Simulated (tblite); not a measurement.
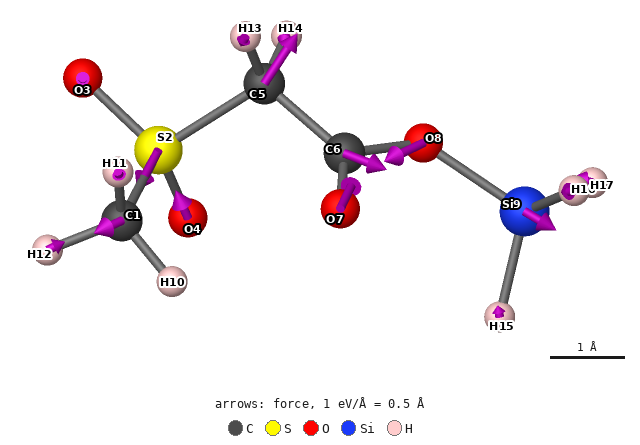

Starting geometry of C₃H₈O₄SSi with the computed forces as purple arrows. A ball-and-stick model, seen at a tilt.

These are results of GFN2-xTB geometry optimisation, gas phase (tblite 0.8.0), not measurements. 

Q: Is this structure relaxed? If not, where do the atoms go?

A: It isn't relaxed: the largest force vector, on O7, is 1.82 eV/Å. The final displacements have little in common with the starting forces (cosine between the two patterns 0.10). After 112 geometry steps the energy has fallen by 31.5 kJ/mol. The largest move after the best rigid fit is that of H10, 0.76 Å. Largest moves by element: H 0.76 Å, O 0.75 Å, Si 0.36 Å, S 0.32 Å, C 0.32 Å. Some distances before and after: S2–C5 1.773 → 1.842 Å, C6–O8 1.361 → 1.306 Å, Si9–H16 1.492 → 1.461 Å, Si9–H17 1.481 → 1.456 Å. Among the angles between lasting bonds that change: O8–Si9–H17 108.4° → 97.0°, S2–C5–C6 110.0° → 100.0°, H15–Si9–H17 109.4° → 116.3°. Among other motions, groups turn about C1–S2 by about 25°.

Timing: the GFN2-xTB geometry optimisation behind this (17 atoms in its input) took 2.9 s of wall time on one thread of Intel Xeon at 2.5 GHz, with a peak memory of 0.18 GiB. The host was shared with other jobs, which can slow a run.
